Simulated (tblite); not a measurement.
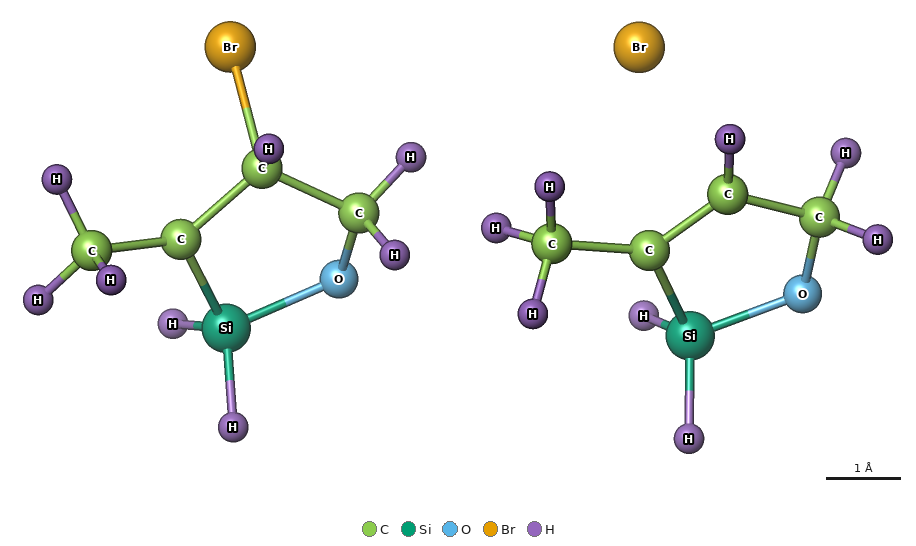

Two geometries of C4H8BrOSi (multiplicity 2), drawn at one scale. One is the start of a relaxation, the other its converged end. Style: ball-and-stick. Shown at a tilt.

The calculation used tblite, GFN2-xTB geometry optimisation, gas phase. 

Which of the two is the end point?

The right one is the relaxed one. The atom that moves furthest after the best rigid fit is an H atom (1.02 Å). Largest moves by element: H 1.02 Å, Br 0.84 Å, C 0.46 Å, O 0.34 Å, Si 0.14 Å. Near-neighbour distances that change, for instance: Br–C 1.955 → 2.907 Å, Br–C 2.893 → 3.515 Å, Br–C 2.792 → 3.114 Å, C–C 1.496 → 1.349 Å. Bonds break, among them: Br–C (1.95 → 2.91 Å). Bond angles that change, for instance: C–C–H 113.4° → 125.6°, C–C–H 110.7° → 118.7°, C–C–C 108.3° → 115.5°. Among other motions, torsion angles change about C–C by about 45°. After 134 geometry steps the energy has fallen by 51.2 kJ/mol. Cost: 0.94 s on 1 thread of Arm Neoverse V2, on a shared host.
